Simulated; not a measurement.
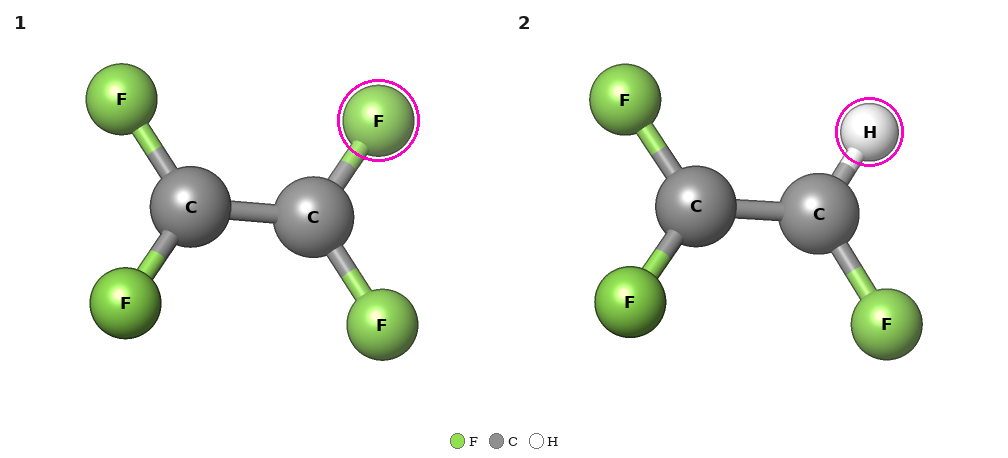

2 molecules with one skeleton, seen from the same side and at one scale; the atom that differs is circled. Charge 0, singlet. Computed geometries: PBE0-D4/def2-TZVP optimisations, one conformation each. Properties computed with an electronic-structure code.

One atom differs, called X below: F in panel 1, H in panel 2. Their formulas are C2F4 (`FC(F)=C(F)F`), C2HF3 (`FC=C(F)F`).

### In which is the length of X–C larger (PBE0-D4/def2-TZVP)?

In panel 1 (X = F).

### In which is the dipole moment larger (PBE0-D4/def2-TZVP)?

In panel 2 (X = H).

Give the values. With PBE0-D4/def2-TZVP: length of X–C (Å), angle X–C–F (°), harmonic zero-point energy (kJ/mol), dipole moment (D). With ωB97M-V/def2-TZVPP: HOMO energy (Kohn–Sham orbital) (eV), HOMO–LUMO gap (eV).

```tsv
quantity	1 (F)	2 (H)	2 − 1
length of X–C (Å)	1.310	1.080	−0.230
angle X–C–F (°)	113.3	116.4	+3.1
harmonic zero-point energy (kJ/mol)	57.8	78.0	+20.2
dipole moment (D)	0.00	1.22	+1.22
HOMO energy (Kohn–Sham orbital) (eV)	−9.82	−9.85	−0.03
HOMO–LUMO gap (eV)	13.03	12.70	−0.33
```

Timing: 6 timed runs behind this (inputs of 6 atoms) took 4.1 to 95 s of wall time each (median 15 s), on 2 threads (processor not recorded). The program was a development build.
